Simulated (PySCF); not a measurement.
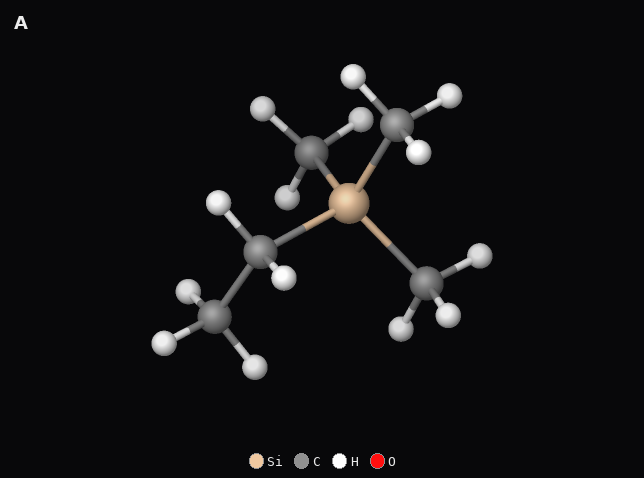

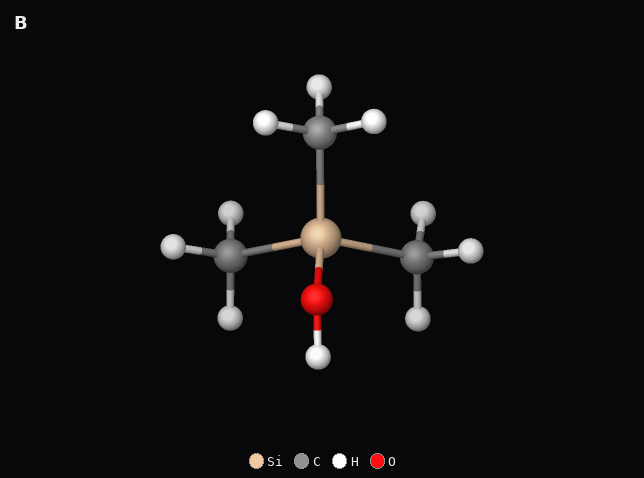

Two related species, optimised with PBE0-D3(BJ)/def2-SVP; properties computed with PySCF 2.14.0. Both: charge 0, singlet.

Identify both.

Answer. A is SiEtMe3 (CC[Si](C)(C)C), B is Si(OH)Me3 (C[Si](C)(C)O).

Compare them. With B3LYP/pcSseg-1: dipole moment (D), HOMO–LUMO gap (eV), HOMO energy (Kohn–Sham orbital) (eV), shielding of Si (ppm). With CAM-B3LYP/def2-SVPD: lowest vertical singlet excitation (eV), mean static polarisability (bohr³). With PBE0/pcSseg-1: Hirshfeld charge of Si (e), IAO charge of Si (e). With PBE0-D3(BJ)/def2-SVP: mean Si–C length (Å).

```
                               quantity      A      B
                      dipole moment (D)   0.05   1.44
                     HOMO–LUMO gap (eV)   8.41   8.34
   HOMO energy (Kohn–Sham orbital) (eV)  −7.66  −7.77
                  shielding of Si (ppm)  335.7  318.9
lowest vertical singlet excitation (eV)   7.57   7.21
     mean static polarisability (bohr³)   88.1   67.1
             Hirshfeld charge of Si (e)   0.41   0.45
                   IAO charge of Si (e)   1.10   1.30
                   mean Si–C length (Å)  1.887  1.875
```

Each is one conformer, and no frequency run is at hand to confirm it as a minimum.

Wall time of the runs with 15 to 20 atoms in the input: B3LYP/pcSseg-1 NMR shielding (2 runs), 40 to 59 s each; PBE0/pcSseg-1 NMR shielding (2 runs), 77 to 96 s each; PBE0-D3(BJ)/def2-SVP geometry optimisation (2 runs), 3 to 3.3 min each; TDDFT CAM-B3LYP/def2-SVPD (2 runs), 2.7 to 4.1 min each. They ran on one thread of Intel Xeon at 2.5 GHz. This isn't a like-for-like benchmark. The hosts were shared with other jobs, which can slow a run.
